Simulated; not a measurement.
```sh
dft run in.yaml --threads 2 --pin off --events-out ev --progress --plain --max-ram 4352MiB
```

```yaml
crystal:
  periodic: [false, false, false]
  atoms:
    - {symbol: B, position_ang: [-1.164702, 1.729292, -1.104572]}
    - {symbol: Zn, position_ang: [-0.179456, 0.108070, -0.263632]}
    - {symbol: C, position_ang: [0.747241, -1.416244, 0.527803]}
    - {symbol: H, position_ang: [-1.778948, 1.655899, -2.133670]}
    - {symbol: H, position_ang: [-1.169185, 2.820540, -0.603677]}
    - {symbol: H, position_ang: [0.648657, -2.309714, -0.095228]}
    - {symbol: H, position_ang: [1.815125, -1.211596, 0.648056]}
    - {symbol: H, position_ang: [0.344053, -1.654916, 1.516350]}
basis:
  gaussian: {orbitals: def2-TZVPP}
hamiltonian: {xc: {name: B3LYP}, dispersion: d4}
```

Work out the structure from the coordinates.

Formula CH5BZn. Coordination: 1 B trigonal planar; 1 Zn linear; 1 C tetrahedral.

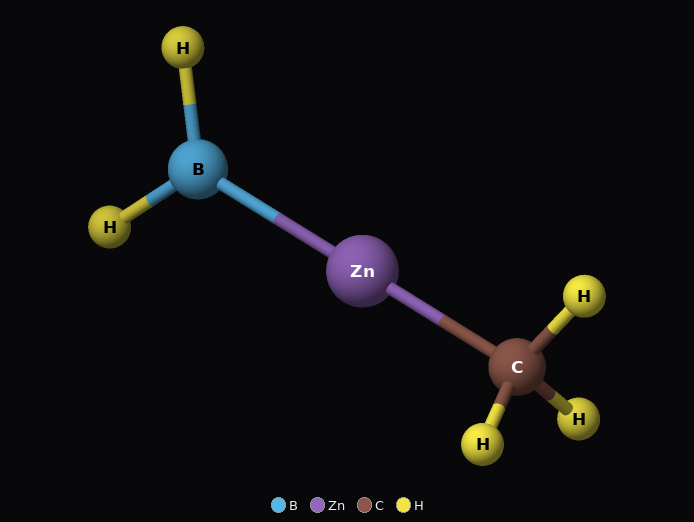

The B3LYP-D4/def2-TZVPP run behind this (8 atoms in its input) needed 3.3 s (wall time) on 2 threads of Intel Xeon Platinum 8259CL. The host was shared, so the time is rough. The program was a development build.
